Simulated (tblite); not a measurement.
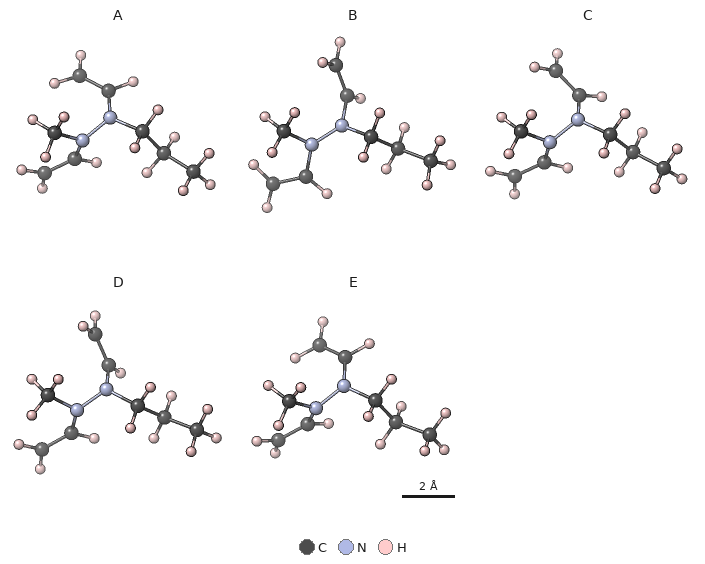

5 geometries from one relaxation of C8H16N2, in shuffled order. The picture is a ball-and-stick view, seen face on.

Level of theory: GFN2-xTB geometry optimisation, gas phase (tblite 0.8.0). 

### Put them in the order of the run, from the start to the converged end.

B, D, C, A, E. They are steps 0, 43, 78, 91, 181, at +29.4 kcal/mol, +11.2 kcal/mol, +7.84 kcal/mol, +3.51 kcal/mol relative to the last. The atom that moves furthest after the best rigid fit is an H atom (2.40 Å). By element the largest moves are H 2.40 Å, C 1.14 Å, N 0.47 Å. Some distances before and after: C–N 1.427 → 1.378 Å, C–H 1.129 → 1.088 Å, C–H 1.095 → 1.074 Å, C–C 1.349 → 1.329 Å. Among the angles between lasting bonds that change: C–C–N 116.3° → 126.5°, N–C–C 104.8° → 114.1°, N–C–H 120.0° → 113.1°. Groups turn about C–N by about 85°. Over 181 geometry steps the energy falls by 29.4 kcal/mol.

Timing: the GFN2-xTB geometry optimisation behind this (26 atoms in its input) needed 2.7 s (wall time) on one thread of Arm Neoverse N1, with a peak memory of 0.18 GiB. The host was shared with other jobs, which can slow a run.
